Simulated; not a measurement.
**4 H2O + 1 Mg + 2 Cl in a periodic box: molecular dynamics**

Purpose: to see how the packed molecules move, order and perhaps react. The start is relaxed first. Runs: 120 steps of 0.5 fs under a Langevin thermostat at 1500 K; 150 steps of 0.75 fs at constant energy, with velocities drawn for 1500 K. The molecules were packed at random to 1.493 g/cm³.

All numbers below are computed with an electronic-structure code (DFT r2SCAN+D3(BJ), plane waves, PAW, scalar-relativistic, no spin polarisation).

## Step 1: The starting structure

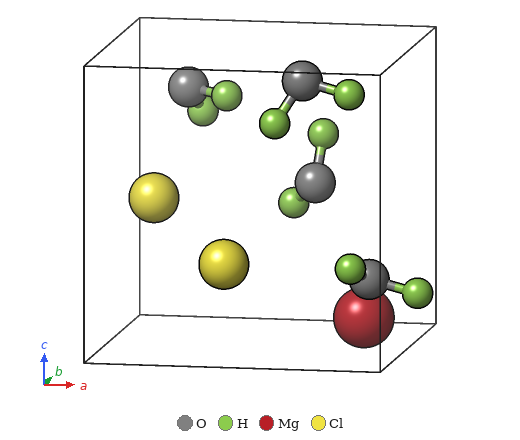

Start, viewed slightly off an axis; oxygen grey, hydrogen green, magnesium red, chlorine yellow. Each atom of the cell is drawn once.

Structure file:

```xyz
15
Lattice="5.7083 0.0000 0.0000 0.0000 5.7083 0.0000 0.0000 0.0000 5.7083" Properties=species:S:1:pos:R:3 pbc="T T T"
O     0.9746    4.7866    4.4274
H     1.8062    4.2940    4.3643
H     1.1106    5.5510    3.8484
O     3.7162    3.2126    2.9287
H     3.7966    3.6156    3.8058
H     3.1840    3.8476    2.4271
O     5.2316    0.6971    1.5286
H     6.1716    0.6594    1.2980
H     5.0371   -0.1901    1.8650
O     3.8905    0.9738    5.2537
H     3.4155    0.6565    4.4714
H     4.8220    0.8113    5.0442
Mg    4.5600    3.7120    0.2853
Cl    0.7006    2.7080    2.6300
Cl    2.5551    0.0285    1.8454
```

## Step 2: Relaxing the start

File input.yaml:

```yaml
accuracy: low
crystal:
  lattice:
    - [5.708267, 0.0, 0.0]
    - [0.0, 5.708267, 0.0]
    - [0.0, 0.0, 5.708267]
  atoms:
    - { symbol: O, position: [0.1707418, 0.8385411, 0.7756152] }
    - { symbol: H, position: [0.3164156, 0.7522435, 0.7645539] }
    - { symbol: H, position: [0.1945585, 0.9724558, 0.6741751] }
    - { symbol: O, position: [0.6510237, 0.5628053, 0.5130687] }
    - { symbol: H, position: [0.6651046, 0.6333955, 0.6667217] }
    - { symbol: H, position: [0.5577789, 0.6740355, 0.4251838] }
    - { symbol: O, position: [0.9164992, 0.1221247, 0.2677818] }
    - { symbol: H, position: [1.0811666, 0.1155157, 0.2273903] }
    - { symbol: H, position: [0.8824199, -0.0332969, 0.3267157] }
    - { symbol: O, position: [0.6815479, 0.1705882, 0.920368] }
    - { symbol: H, position: [0.5983497, 0.1150159, 0.783327] }
    - { symbol: H, position: [0.8447431, 0.1421238, 0.8836583] }
    - { symbol: Mg, position: [0.7988497, 0.6502934, 0.049973] }
    - { symbol: Cl, position: [0.1227425, 0.4744007, 0.4607345] }
    - { symbol: Cl, position: [0.4476132, 0.0049854, 0.3232889] }
basis:
  ecutwfc: 500.0
kpoints:
  mp_grid: { grid: [1, 1, 1] }
hamiltonian:
  xc: r2scan
  dispersion: d3bj
scf:
  occupations: { method: fermi_dirac, width: 0.05 }
  lower_state_search: "off"
relax:
  f_tol: 0.3
  max_steps: 15
  adjacent_minimum: "off"
```

Launch:

```sh
dft run input.yaml --threads 1 --pin off --max-ram 3072MiB --backend cpu --events-out ev --progress --plain --runs-dir out
```

Output, cut to the lines that bear on the results:

```text
Warning: the engine holds no damping parameters fitted to this dispersion correction and functional, so the run takes those fitted to r2scan beside the three-body term, which d3bj leaves out (hamiltonian.dispersion, under Limitations)
settings of this run that can trade accuracy for cost: accuracy: low. Do not mix this run's numbers with those of runs without the same settings; the input reference describes each key
Warning: RAYON_NUM_THREADS=1 ignored (pool sized by the plan → 1); use --threads N
[...]
Pseudopotentials: kind: paw
Pseudopotential: O, paw, valence charge 6, recommended cutoff 500 eV (meta_gga), O.paw
Pseudopotential: H, paw, valence charge 1, recommended cutoff 500 eV (meta_gga), H.paw
Pseudopotential: Mg, paw, valence charge 10, recommended cutoff 500 eV (meta_gga), Mg.paw
Pseudopotential: Cl, paw, valence charge 7, recommended cutoff 500 eV (meta_gga), Cl.paw
Functional definition: r2SCAN
[...]
Crystal: 15 atoms, lattice volume = 186.000 Å³
[...]
k-points: 1
[...]
SCF iter   1: F=-6494.734417 eV  HF=-6495.262622 eV  |F-HF|=5.28e-1  |Δ(HF+E_count)|=         —  Δρ=1.24e-2  dr2=5.36e-1  dr2_τ=6.70e-1  ethr=1.77e-3  ⟨swp⟩=6.0  Hψ=206  notcnv=0  defer=9
[...]
WARN: dispersion: an atom stands within reach of a switch of its C6 between two reference coordination numbers of its element: through that C6 alone, e_disp changes by 0.025 eV or more while the distances to its neighbours run over a stretch of 0.05 Å that contains this geometry (sites [...]
relax step   1: F+E_penalty+E_count = -6494.98890963 eV  Δ(F+E_penalty+E_count) = +0.000e0 eV  max|allowed force component| = 1.424e0 eV/Å  Δτ_max = 0.0000 Å  (8 SCF iters, dr2 threshold 1.00e-4 eV, accepted)
[...]
relax step   2: F+E_penalty+E_count = -6496.35415235 eV  Δ(F+E_penalty+E_count) = -1.365e0 eV  max|allowed force component| = 1.738e0 eV/Å  Δτ_max = 0.1985 Å  (8 SCF iters, dr2 threshold 1.00e-4 eV, accepted)
[...]
relax step   3: F+E_penalty+E_count = -6497.31612717 eV  Δ(F+E_penalty+E_count) = -9.620e-1 eV  max|allowed force component| = 2.507e0 eV/Å  Δτ_max = 0.1951 Å  (7 SCF iters, dr2 threshold 1.00e-4 eV, accepted)
[...]
```

## Step 3: The log goes on: start relaxed

Output, continued, cut to the lines that bear on the results:

```text
[...]
relax step   4: F+E_penalty+E_count = -6498.18105930 eV  Δ(F+E_penalty+E_count) = -8.649e-1 eV  max|allowed force component| = 2.611e0 eV/Å  Δτ_max = 0.1962 Å  (6 SCF iters, dr2 threshold 1.00e-4 eV, accepted)
[...]
relax step   7: F+E_penalty+E_count = -6500.62411890 eV  Δ(F+E_penalty+E_count) = -7.537e-1 eV  max|allowed force component| = 3.349e0 eV/Å  Δτ_max = 0.1981 Å  (7 SCF iters, dr2 threshold 1.00e-4 eV, accepted)
[...]
    - { symbol: Mg, position: [0.8759767113247051, 0.6393415727076606, 0.10431109991017551] }
    - { symbol: Cl, position: [0.22533903570288313, 0.44630507097098415, 0.1831306311932915] }
    - { symbol: Cl, position: [0.45810193884165595, 0.012364301801185999, 0.5725510734178231] }
settings of this run that can trade accuracy for cost: accuracy: low. Do not mix this run's numbers with those of runs without the same settings; the input reference describes each key
```

Run time: 2.5 min. Hardware: 1 thread of Arm Neoverse V1, shared host; peak memory 0.51 GiB.

The steps of the relaxation:

| step | energy from step 1 (eV/cell) | largest force component (eV/Å) |
| --- | --- | --- |
| 1 | 0.0000 | 1.4238 |
| 2 | -1.3652 | 1.7380 |
| 3 | -2.3272 | 2.5074 |
| 4 | -3.1921 | 2.6113 |
| 5 | -4.0931 | 2.4302 |
| 6 | -4.8815 | 3.8303 |
| 7 | -5.6352 | 3.3485 |
| 8 | -6.3068 | 1.8582 |
| 9 | -6.7537 | 0.4709 |
| 10 | -7.0665 | 0.4870 |
| 11 | -7.4011 | 0.5717 |
| 12 | -7.8685 | 0.7532 |
| 13 | -8.2785 | 0.6540 |
| 14 | -8.5516 | 0.4740 |
| 15 | -8.6613 | 0.1963 |

Step 1 is the start.

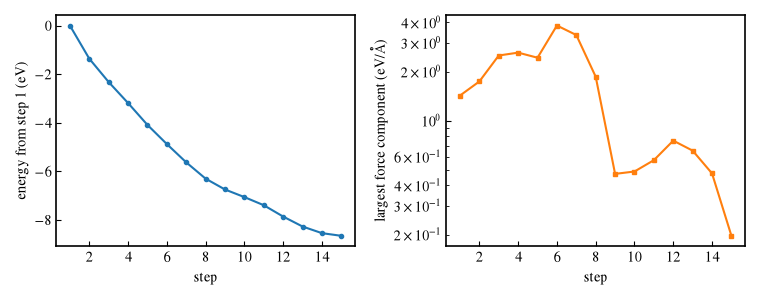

How energy and force went from step to step.

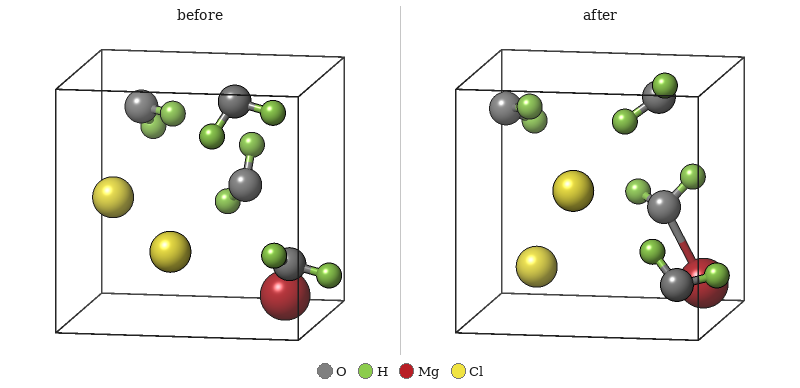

Before and after, at one scale. Each atom of the cell is drawn once.

Largest move: Cl14, 1.70 Å.

## Step 4: Run 1

120 steps of 0.5 fs under a Langevin thermostat at 1500 K, from the relaxed start.

File input.yaml:

```yaml
accuracy: low
crystal:
  lattice:
    - [5.708267, 0.0, 0.0]
    - [0.0, 5.708267, 0.0]
    - [0.0, 0.0, 5.708267]
  atoms:
    - { symbol: O, position: [0.04418085, 0.7350405, 0.78044577] }
    - { symbol: H, position: [0.16406904, 0.61712523, 0.81092777] }
    - { symbol: H, position: [0.13801831, 0.86377532, 0.71274549] }
    - { symbol: O, position: [0.72470766, 0.58310427, 0.42098596] }
    - { symbol: H, position: [0.8393843, 0.60301199, 0.54620004] }
    - { symbol: H, position: [0.59719402, 0.69314264, 0.46341462] }
    - { symbol: O, position: [0.88915544, -0.00725846, 0.20240091] }
    - { symbol: H, position: [1.03845026, 0.07253619, 0.23340089] }
    - { symbol: H, position: [0.77967667, 0.03743198, 0.32829636] }
    - { symbol: O, position: [0.74490259, 0.36437424, 0.90993023] }
    - { symbol: H, position: [0.61328432, 0.31698076, 0.81219699] }
    - { symbol: H, position: [0.79711375, 0.217952, 0.98161808] }
    - { symbol: Mg, position: [0.87597671, 0.63934157, 0.1043111] }
    - { symbol: Cl, position: [0.22533904, 0.44630507, 0.18313063] }
    - { symbol: Cl, position: [0.45810194, 0.0123643, 0.57255107] }
basis:
  ecutwfc: 500.0
kpoints:
  mp_grid: { grid: [1, 1, 1] }
hamiltonian:
  xc: r2scan
  dispersion: d3bj
scf:
  occupations: { method: fermi_dirac, width: 0.05 }
  lower_state_search: "off"
md:
  timestep: 0.5
  n_steps: 120
  ensemble: nvt_langevin
  temperature: 1500.0
  initial_velocities: maxwell_boltzmann
  seed: 717044
  friction: 0.02
```

Launch:

```sh
dft run input.yaml --threads 1 --pin off --max-ram 3072MiB --backend cpu --events-out ev --progress --plain --runs-dir out
```

Output, cut to the lines that bear on the results:

```text
Warning: md: disabling space-group detection — thermal motion breaks the input geometry's symmetry, so no spatial operation reduces the k-mesh or symmetrises the density; time reversal is kept, so that k and −k are solved as one point where they differ and the mesh holds both, and exact [...]
Warning: the engine holds no damping parameters fitted to this dispersion correction and functional, so the run takes those fitted to r2scan beside the three-body term, which d3bj leaves out (hamiltonian.dispersion, under Limitations)
settings of this run that can trade accuracy for cost: accuracy: low. Do not mix this run's numbers with those of runs without the same settings; the input reference describes each key
[...]
Warning: RAYON_NUM_THREADS=1 ignored (pool sized by the plan → 1); use --threads N
[...]
md step     3: t =     1.50 fs  T =  1012.3 K  F+E_penalty+E_count = -6502.94584340 eV  E_kin = 1.962744 eV  (8 SCF iters)
[...]
md step     6: t =     3.00 fs  T =   888.3 K  F+E_penalty+E_count = -6502.60780984 eV  E_kin = 1.722368 eV  (6 SCF iters)
[...]
md step     9: t =     4.50 fs  T =   970.4 K  F+E_penalty+E_count = -6502.82205551 eV  E_kin = 1.881524 eV  (6 SCF iters)
[...]
md step    12: t =     6.00 fs  T =  1012.7 K  F+E_penalty+E_count = -6502.65395896 eV  E_kin = 1.963587 eV  (6 SCF iters)
md step    13: t =     6.50 fs  T =   935.3 K  F+E_penalty+E_count = -6502.53667420 eV  E_kin = 1.813366 eV  (6 SCF iters)
md step    14: t =     7.00 fs  T =   873.5 K  F+E_penalty+E_count = -6502.46420695 eV  E_kin = 1.693597 eV  (6 SCF iters)
```

## Step 5: More of the same log: dynamics from the start

The log, continued, cut to the lines that bear on the results:

```text
md step    15: t =     7.50 fs  T =   909.5 K  F+E_penalty+E_count = -6502.45150285 eV  E_kin = 1.763458 eV  (6 SCF iters)
[...]
md step    29: t =    14.50 fs  T =   759.9 K  F+E_penalty+E_count = -6502.24372325 eV  E_kin = 1.473357 eV  (6 SCF iters)
[...]
md step    43: t =    21.50 fs  T =   895.7 K  F+E_penalty+E_count = -6502.13424139 eV  E_kin = 1.736735 eV  (6 SCF iters, 3 dispersion substeps)
[...]
  atom   6  H     -0.52916145    -0.67686674     0.49632829
  atom   7  O     -1.52781249     1.64228038     0.39418331
  atom   8  H     -0.38926105    -0.97266566    -0.78230787
[...]
--- MD trajectory: 120 steps, t = 0.0 → 60.0 fs ---
  final state: T = 1710.2 K   F+E_penalty+E_count = -6501.34061915 eV   E_kin = 3.315992 eV
settings of this run that can trade accuracy for cost: accuracy: low. Do not mix this run's numbers with those of runs without the same settings; the input reference describes each key
```

Run time: 17 min. Hardware: 1 thread of Arm Neoverse V1, shared host; peak memory 0.55 GiB.

(Continued in part 2 of 3.)
